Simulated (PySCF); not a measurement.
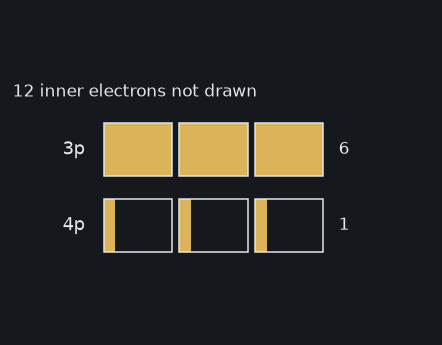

**Figure 1.** The outer shells of the nominal configuration: a box for each of the 2l + 1 orbitals, shaded by the share of the shell that is filled, with the electron count at the right.

Run report: K, atomic calculation

System: K, configuration 1s2 2s2 2p6 3s2 3p6 4p1, multiplicity 2.
Method: unrestricted r2SCAN, aug-cc-pVQZ-X2C, spin-free X2C-1e, Gaussian nucleus (PySCF).

**Input file**
```python
from pyscf import gto, scf, dft, mp, cc
import basis_set_exchange as bse
mol = gto.M(atom="K 0 0 0", charge=0, spin=1, symmetry="D2h",
            basis=gto.basis.parse(bse.get_basis("aug-cc-pVQZ-X2C", elements=["K"], fmt="nwchem")),
            nucmod="G")
mf = dft.UKS(mol, xc="R2SCAN").sfx2c1e()
mf.irrep_nelec = {'Ag': (3, 3), 'B1u': (2, 2), 'B2u': (3, 2), 'B3u': (2, 2)}
mf.kernel()
```

The script is an equivalent of what the driver set up; the driver started from orbitals of its own, so the log can be shorter than this script's would be, and it computed the properties (radii, ⟨L²⟩, response) afterwards. It held the occupations shell by shell, which the script's counts by irreducible representation don't always enforce.

Hardware: 1 CPU thread, shared host.

**Output (extracts)**
```
damping factor = 0
level_shift factor = 0
DIIS = <class 'pyscf.scf.diis.CDIIS'>
diis_start_cycle = 1
diis_space = 10
diis_damp = 0
SCF conv_tol = 1e-09
SCF conv_tol_grad = None
number electrons alpha = 10  beta = 9
XC functionals = R2SCAN
    J. W. Furness, A. D. Kaplan, J. Ning, J. P. Perdew, and J. Sun.,  J. Phys. Chem. Lett. 11, 8208-8215 (2020)
    J. W. Furness, A. D. Kaplan, J. Ning, J. P. Perdew, and J. Sun.,  J. Phys. Chem. Lett. 11, 9248-9248 (2020)
    J. W. Furness, A. D. Kaplan, J. Ning, J. P. Perdew, and J. Sun.,  J. Phys. Chem. Lett. 11, 8208-8215 (2020)
    J. W. Furness, A. D. Kaplan, J. Ning, J. P. Perdew, and J. Sun.,  J. Phys. Chem. Lett. 11, 9248-9248 (2020)
cycle= 1 E= -602.143618323848  delta_E= -0.00199  |g|= 0.00339  |ddm|= 1.56
cycle= 2 E= -602.143681657146  delta_E= -6.33e-05  |g|= 0.000754  |ddm|= 0.118
cycle= 3 E= -602.143684845507  delta_E= -3.19e-06  |g|= 0.000125  |ddm|= 0.0501
cycle= 4 E= -602.143684873009  delta_E= -2.75e-08  |g|= 9.54e-06  |ddm|= 0.00537
cycle= 5 E= -602.143684873548  delta_E= -5.39e-10  |g|= 1.53e-06  |ddm|= 0.000462
converged SCF energy = -602.143684873548  <S^2> = 0.75001027  2S+1 = 2.0000103
```

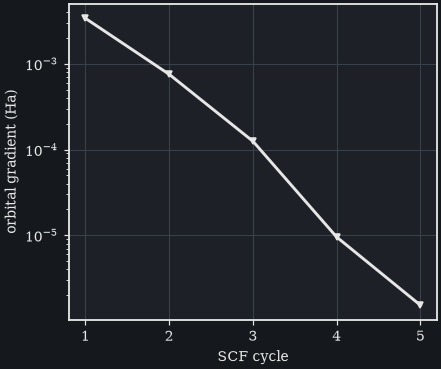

**Figure 2.** Convergence: orbital gradient against the SCF cycle. The residual falls at every step. It goes from 0.0034 to 1.5×10⁻⁶ in 5 steps.

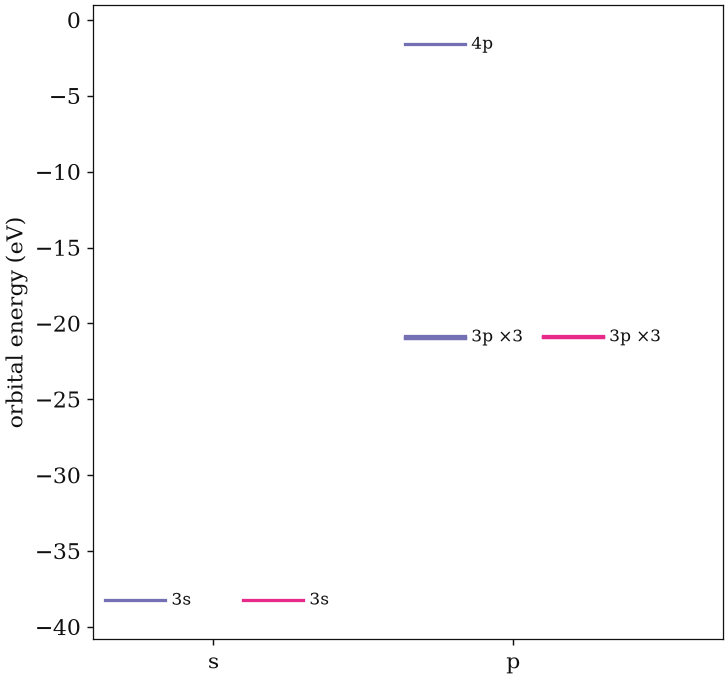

**Figure 3.** Orbital energies of the mean field, from the top down to −38.3 eV, by angular momentum, α spin at the left of each column and β at the right; ×n counts the orbitals under one label. Empty levels that the record names by l alone aren't drawn. The highest filled orbital is 4p α at −1.60 eV, the lowest empty one s α at −2.64 eV.

**Key numbers**

| quantity | value |
| --- | --- |
| outcome | converged |
| total energy | −602.143685 hartree |
| ⟨S²⟩ | 0.750 |
| ⟨L²⟩ | 2.04 |
| SCF iterations | 5 |
| CPU time | 1.7 s (integrals apart) |

**Remarks**

The driver held the occupations shell by shell, and empty s levels lie below the filled 4p. This is not the ground configuration of the species.
